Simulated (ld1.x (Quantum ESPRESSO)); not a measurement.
# Rubidium: generating and testing a TM potential

Do these settings give a usable potential? It is generated, then checked for transferability, scattering, ghosts and hardness.

Program: ld1.x (Quantum ESPRESSO) 7.5. Reference atom: PBE, scalar-relativistic, spherical and spin-unpolarised. All values are calculated.

## Step 1: Settings

The settings as typed:

* element: rubidium (Rb, Z = 37)
* type: norm-conserving Troullier–Martins (Kleinman–Bylander form)
* frozen core: [Kr]
* valence charge: 1
* reference configuration: 4d0 5s0.5 5p0 (charge +0.5)
* partial waves: 5s (bound): rc 3.55 bohr; 4d (bound, empty): rc 4.05 bohr; 5p (bound, empty): rc 3.30 bohr
* local potential: the p channel
* core correction: Bessel-smoothed model core, default radius (core density twice the valence density)

## Step 2: Generating the potential

The input, Rb.in:

```
 &input
   title='Rb', zed=37., rel=1, dft='PBE', iswitch=3,
   config='[Kr] 4d0 5s0.5 5p0',
   nld=3, rlderiv=4.40, eminld=-2.0, emaxld=5.0, deld=0.02
 /
 &inputp
   pseudotype=2, tm=.true., lloc=1,
   nlcc=.true., new_core_ps=.true.,
   file_pseudopw='Rb.UPF', file_wfcaegen='ae.wfc', file_wfcncgen='nc.wfc', file_beta='beta', file_chi='chi'
 /
3
5S  1  0   0.50   0.00  3.55  3.55  0.0
4D  3  2   0.00   0.00  4.05  4.05  0.0
5P  2  1   0.00   0.00  3.30  3.30  0.0
 &test
   configts(1)='4d0 5s0.5 5p0'
 /
```

Launch:

```
$ ld1.x < Rb.in > Rb.out
```

What the program wrote to Rb.out (without the banner and most projector matrices):

```text
     Program LD1 v.7.5
     --------------------------- All-electron run ----------------------------

     Rb
     scalar relativistic calculation

     atomic number is 37.00
     dft =PBE   lsd =0 sic =0 latt =0  beta=0.20 tr2=1.0E-14
     Exchange-correlation= PBE
                           (   1   4   3   4   0   0   0)
     mesh =1219 r(mesh) = 100.89517 a.u. xmin = -7.00 dx = 0.01250
     1 Ry =  13.60569312 eV, c = 137.03599908

     n l     nl                  e(Ry)          e(Ha)          e(eV)
     1 0     1S 1( 2.00)     -1105.1624      -552.5812    -15036.5009
     2 0     2S 1( 2.00)      -147.7997       -73.8999     -2010.9176
     2 1     2P 1( 6.00)      -131.0425       -65.5213     -1782.9246
     3 0     3S 1( 2.00)       -22.0995       -11.0498      -300.6795
     3 1     3P 1( 6.00)       -16.7249        -8.3625      -227.5539
     4 0     4S 1( 2.00)        -2.5397        -1.2699       -34.5550
     4 1     4P 1( 6.00)        -1.3677        -0.6839       -18.6088
     3 2     3D 1(10.00)        -7.8380        -3.9190      -106.6414
     4 2     4D 1( 0.00)        -0.1210        -0.0605        -1.6468
     5 0     5S 1( 0.50)        -0.3029        -0.1515        -4.1214
     5 1     5P 1( 0.00)        -0.1652        -0.0826        -2.2480

     final scf error:  7.1E-15 reached in  37 iterations

     Etot =   -5962.281266 Ry,   -2981.140633 Ha,  -81120.969215 eV

     Ekin =    6106.365069 Ry,    3053.182535 Ha,   83081.329228 eV
     Encl =  -14361.945020 Ry,   -7180.972510 Ha, -195404.216590 eV
     Eh   =    2494.526150 Ry,    1247.263075 Ha,   33939.757290 eV
     Exc  =    -201.227465 Ry,    -100.613733 Ha,   -2737.839143 eV

     normalization and overlap integrals

     s(1S/1S) =  1.000000  <r> =   0.0403  <r2> =    0.0022  r(max) =   0.0264
     s(2S/2S) =  1.000000  <r> =   0.1778  <r2> =    0.0373  r(max) =   0.1498
     s(2P/2P) =  1.000000  <r> =   0.1551  <r2> =    0.0294  r(max) =   0.1196
     s(3S/3S) =  1.000000  <r> =   0.5105  <r2> =    0.2994  r(max) =   0.4500
     s(3P/3P) =  1.000000  <r> =   0.5187  <r2> =    0.3145  r(max) =   0.4444
     s(4S/4S) =  1.000000  <r> =   1.4549  <r2> =    2.4144  r(max) =   1.2543
     s(4P/4P) =  1.000000  <r> =   1.7222  <r2> =    3.4433  r(max) =   1.4213
     s(3D/3D) =  1.000000  <r> =   0.5253  <r2> =    0.3382  r(max) =   0.3922
     s(4D/4D) =  1.000000  <r> =   5.2034  <r2> =   34.5064  r(max) =   3.4959
     s(5S/5S) =  1.000000  <r> =   4.7824  <r2> =   26.0964  r(max) =   4.0112
     s(5P/5P) =  1.000000  <r> =   6.5053  <r2> =   48.2159  r(max) =   5.5516

     ------------------------ End of All-electron run ------------------------

     --------------------- Generating NC pseudopotential ---------------------

      Generating local pot.: lloc=1, matching radius rcloc =   3.3000

      Computing core charge for nlcc:

       r > 3.50 : true rho core
      Core charge pseudized with two Bessel functions
      Integrated core pseudo-charge :   3.37

      Wfc   5S  rcut= 3.540  Using Troullier-Martins method

      Wfc   4D  rcut= 4.011  Using Troullier-Martins method

     ------------------- End of pseudopotential generation -------------------

     [... the all-electron block is printed once more ...]


     Computing logarithmic derivative in   4.40549
     Computing logarithmic derivative in   4.40549
     Computing the partial wave expansion
     R is outside the sphere for l=    0 j= 0.00
       no projector for channel:   1
     R is outside the sphere for l=    2 j= 0.00

     ---------------------- Testing the pseudopotential ----------------------

     Rb
     scalar relativistic calculation

     atomic number is 37.00   valence charge is  1.00
     dft =PBE   lsd =0 sic =0 latt =0  beta=0.20 tr2=1.0E-14
     mesh =1219 r(mesh) = 100.89517 xmin = -7.00 dx = 0.01250

     n l     nl             e AE (Ry)        e PS (Ry)    De AE-PS (Ry)
     3 2     4D   1( 0.00)       -0.12104       -0.12104       -0.00000
     1 0     5S   1( 0.50)       -0.30291       -0.30291        0.00000
     2 1     5P   1( 0.00)       -0.16522       -0.16522       -0.00000

     eps = 2.4E-16  iter =  3

     Etot =   -5962.281266 Ry,   -2981.140633 Ha,  -81120.969215 eV
     Etotps =    -2.143789 Ry,      -1.071895 Ha,     -29.167742 eV

     Ekin =       0.057918 Ry,       0.028959 Ha,       0.788012 eV
     Encl =      -0.108223 Ry,      -0.054112 Ha,      -1.472450 eV
     Ehrt =       0.047047 Ry,       0.023523 Ha,       0.640106 eV
     Ecxc =      -2.070923 Ry,      -1.035462 Ha,     -28.176346 eV
     (Ecc =      -1.954230 Ry,      -0.977115 Ha,     -26.588658 eV)
     Epseu=      -0.069608 Ry,      -0.034804 Ha,      -0.947062 eV

     ---------------------- End of pseudopotential test ----------------------
```

Wall time 1.4 s (1 thread of Neoverse-V1, shared host). (Generation and the later configuration tests together.)

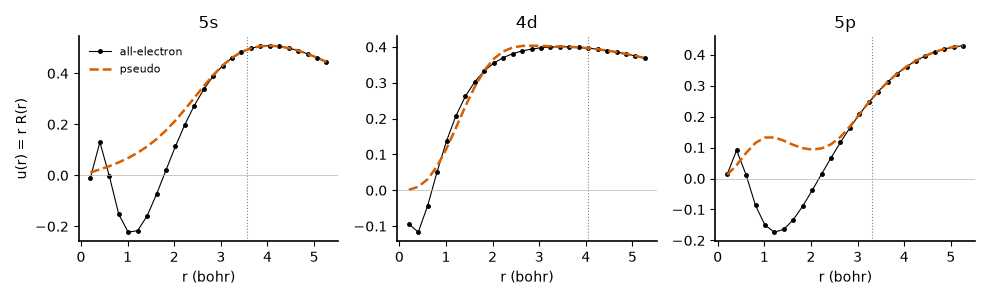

All-electron and pseudo partial waves (5s, 4d, 5p), with the matching radii dotted. The curves join 26 sampled radii, too few to resolve the innermost nodes.

## Step 3: Configuration tests

The input, Rb.test.in:

```
 &input
   title='Rb', zed=37., rel=1, dft='PBE', iswitch=2,
   config='[Kr] 4d0 5s0.5 5p0'
 /
 &test
   file_pseudo='Rb.UPF', nconf=5,
   configts(1)='4d0 5s0.5 5p0',
   configts(2)='4d0 5s1 5p0',
   configts(3)='4d0 5s0 5p1',
   configts(4)='4d1 5s0 5p0',
   configts(5)='4d0.5 5s0.5 5p0'
 /
```

Launch:

```
$ ld1.x < Rb.test.in > Rb.test.out
```

Rb.test.out, the pseudopotential blocks:

```text
     ---------------------- Testing the pseudopotential ----------------------

     Rb
     scalar relativistic calculation

     atomic number is 37.00   valence charge is  1.00
     dft =PBE   lsd =0 sic =0 latt =0  beta=0.20 tr2=1.0E-14
     mesh =1219 r(mesh) = 100.89517 xmin = -7.00 dx = 0.01250

     n l     nl             e AE (Ry)        e PS (Ry)    De AE-PS (Ry)
     3 2     4D   1( 0.00)       -0.12104       -0.12104       -0.00000
     1 0     5S   1( 0.50)       -0.30291       -0.30291        0.00000
     2 1     5P   1( 0.00)       -0.16522       -0.16522       -0.00000

     eps = 3.0E-18  iter =  3

     Etot =   -5962.281266 Ry,   -2981.140633 Ha,  -81120.969215 eV
     Etotps =    -2.143789 Ry,      -1.071895 Ha,     -29.167742 eV

     Ekin =       0.057918 Ry,       0.028959 Ha,       0.788011 eV
     Encl =      -0.108223 Ry,      -0.054112 Ha,      -1.472450 eV
     Ehrt =       0.047047 Ry,       0.023523 Ha,       0.640106 eV
     Ecxc =      -2.070923 Ry,      -1.035462 Ha,     -28.176346 eV
     (Ecc =      -1.954230 Ry,      -0.977115 Ha,     -26.588658 eV)
     Epseu=      -0.069608 Ry,      -0.034804 Ha,      -0.947062 eV

     ---------------------- End of pseudopotential test ----------------------

     ---------------------- Testing the pseudopotential ----------------------

     Rb
     [...]
     n l     nl             e AE (Ry)        e PS (Ry)    De AE-PS (Ry)
     3 2     4D   1( 0.00)        0.00026        0.00008        0.00018
     1 0     5S   1( 1.00)       -0.16400       -0.16388       -0.00012
     2 1     5P   1( 0.00)       -0.05503       -0.05532        0.00028

     eps = 7.3E-15  iter =  6

     Etot =   -5962.397269 Ry,   -2981.198635 Ha,  -81122.547526 eV
     Etotps =    -2.259750 Ry,      -1.129875 Ha,     -30.745471 eV
     dEtot_ae =      -0.116004 Ry
     dEtot_ps =      -0.115961 Ry,   Delta E=      -0.000043 Ry

     [...]
     ---------------------- End of pseudopotential test ----------------------

     ---------------------- Testing the pseudopotential ----------------------

     Rb
     [...]
     n l     nl             e AE (Ry)        e PS (Ry)    De AE-PS (Ry)
     3 2     4D   1( 0.00)       -0.04535       -0.04556        0.00020
     1 0     5S   1( 0.00)       -0.21400       -0.21420        0.00019
     2 1     5P   1( 1.00)       -0.09887       -0.09903        0.00016

     eps = 5.1E-15  iter = 16

     Etot =   -5962.285541 Ry,   -2981.142770 Ha,  -81121.027377 eV
     Etotps =    -2.148115 Ry,      -1.074057 Ha,     -29.226589 eV
     dEtot_ae =      -0.004275 Ry
     dEtot_ps =      -0.004325 Ry,   Delta E=       0.000050 Ry

     [...]
     ---------------------- End of pseudopotential test ----------------------

     ---------------------- Testing the pseudopotential ----------------------

     Rb
     [...]
     n l     nl             e AE (Ry)        e PS (Ry)    De AE-PS (Ry)
     3 2     4D   1( 1.00)       -0.04597       -0.04600        0.00003
     1 0     5S   1( 0.00)       -0.21044       -0.21048        0.00003
     2 1     5P   1( 0.00)       -0.09738       -0.09758        0.00021

     eps = 6.8E-15  iter = 11

     Etot =   -5962.232612 Ry,   -2981.116306 Ha,  -81120.307241 eV
     Etotps =    -2.095053 Ry,      -1.047527 Ha,     -28.504652 eV
     dEtot_ae =       0.048654 Ry
     dEtot_ps =       0.048736 Ry,   Delta E=      -0.000082 Ry

     [...]
     ---------------------- End of pseudopotential test ----------------------

     ---------------------- Testing the pseudopotential ----------------------

     Rb
     [...]
     n l     nl             e AE (Ry)        e PS (Ry)    De AE-PS (Ry)
     3 2     4D   1( 0.50)       -0.02851       -0.02851       -0.00000
     1 0     5S   1( 0.50)       -0.19432       -0.19432        0.00001
     2 1     5P   1( 0.00)       -0.08104       -0.08128        0.00025

     eps = 1.6E-15  iter =  9

     Etot =   -5962.315180 Ry,   -2981.157590 Ha,  -81121.430648 eV
     Etotps =    -2.177642 Ry,      -1.088821 Ha,     -29.628327 eV
     dEtot_ae =      -0.033915 Ry
     dEtot_ps =      -0.033852 Ry,   Delta E=      -0.000062 Ry

     [...]
     ---------------------- End of pseudopotential test ----------------------
```

Excitation and ionisation energies from 4d0 5s0.5 5p0, with the error of the potential.

```csv
valence configuration,charge,ΔE all-electron (eV),error AE − PS (meV)
4d0 5s1 5p0,0,-1.578,-0.6
4d0 5s0 5p1,0,-0.058,+0.7
4d1 5s0 5p0,0,0.662,-1.1
4d0.5 5s0.5 5p0,0,-0.461,-0.8
```

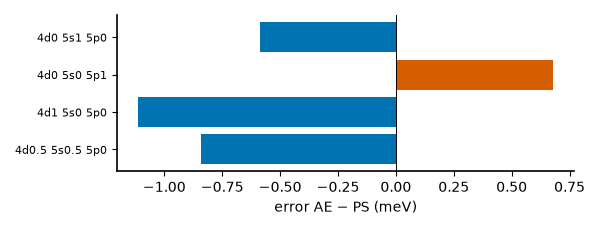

Error of the potential in each test configuration.

## Step 4: Logarithmic derivatives

Taken from the files of the generation run. The phase is arctan(r·u′/u) with u = r·R, unwrapped, with energies in Ry. A pole is an energy at which the radial function vanishes at the test radius. The pseudo phase is shifted by a multiple of π to meet the all-electron one at the reference energy. Levels narrower than the energy grid can be missing from the poles. The last column is the largest difference on the grid between −1 and +1 Ry.

| channel | radius (bohr) | reference (Ry) | poles AE | poles PS | window around the reference with phases within 0.05 rad (Ry) | largest difference near zero (rad) |
| --- | --- | --- | --- | --- | --- | --- |
| s | 4.41 | -0.30 | 0.39, 3.39 | 0.38, 3.09 | below 1.3 | 0.010 |
| p | 4.41 | -0.17 | -1.35, 0.94, 4.08 | 0.17, 1.57 | -1.2 to -0.1 | 2.999 |
| d | 4.41 | -0.12 | 0.18, 2.10 | 0.20, 2.94 | below 0.4 | 0.597 |

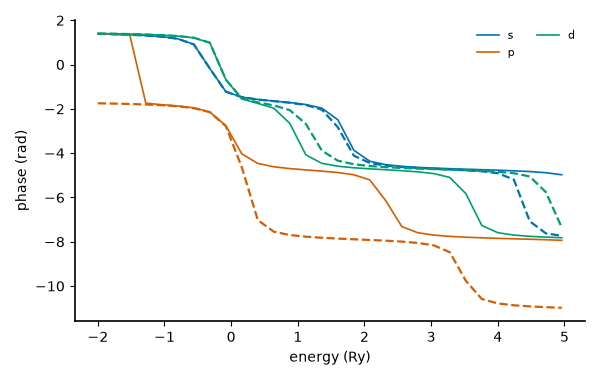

All-electron (solid) and pseudo (dashed) phases against energy.

## Step 5: Cutoff and ghost test in a Bessel basis

A separate test, outside the generator: the pseudo-atom's Hamiltonian at the reference potential is diagonalised in spherical Bessel functions j_l(qr) that vanish at 20 bohr, with q² up to the cutoff.

All-electron valence levels (Ry): 5s -0.3029, 4d -0.1210, 5p -0.1652. The lowest levels of each channel (Ry) by cutoff; the last column sums, over occupied levels, occupation times the distance from the level at 400 Ry. A positive value at high cutoff is not a bound level.

```tsv
cutoff (Ry)	s #1	s #2	d #1	p #1	f #1	Σ f·Δε (mRy)
6	-3.6292	-0.3024	-0.1074	-0.1591	0.0116	0.3
8	-4.0929	-0.3029	-0.1189	-0.1611	0.0116	0.0
10	-4.1795	-0.3029	-0.1207	-0.1628	0.0116	0.0
400	-4.2645	-0.3029	-0.1210	-0.1652	0.0116	0.0
```

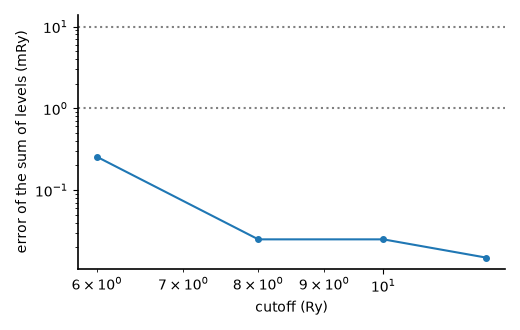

Occupation-weighted error of the valence levels against the cutoff; the dotted lines mark 10 and 1 mRy.

The sum stays within 10 mRy from 6 Ry or less and within 1 mRy from 6 Ry or less. The sum leaves out empty levels, which can need more. Ghost test: ghost state, bound below the all-electron valence or empty levels of the same l: s at -58.0 eV.

## Step 6: What came out

| quantity | value |
| --- | --- |
| cutoffs for 10 and 1 mRy, occupied levels | 6 Ry or less and 6 Ry or less |
| bound ghosts | s at -58.02 eV |
| largest test error (AE − PS) | -1.1 meV, for 4d1 5s0 5p0 |
| largest phase difference near zero energy, channels read | 2.999 rad |

A bound ghost (s) makes it unfit for use: electrons can fall into a state that the atom doesn't have. By total energies transferability is very good: the largest error is 1.1 meV on 0.7 eV, for 4d1 5s0 5p0. Atomic tests can pass in spite of a ghost, since they solve only for the levels asked. It counts as soft on the atom at that tolerance, with 6 Ry or less needed at the looser tolerance. That counts occupied waves only; other projectors can need more. Of the channels read, p scatters worst near zero energy, by up to 3.00 rad. A step near π is an extra or missing state, not a misfit of shape. The pseudo curves have a pole with no partner nearby in the atom's: p at 0.17 Ry. At positive energy that is a spurious or a displaced resonance. All of this concerns the isolated atom, not yet a solid.
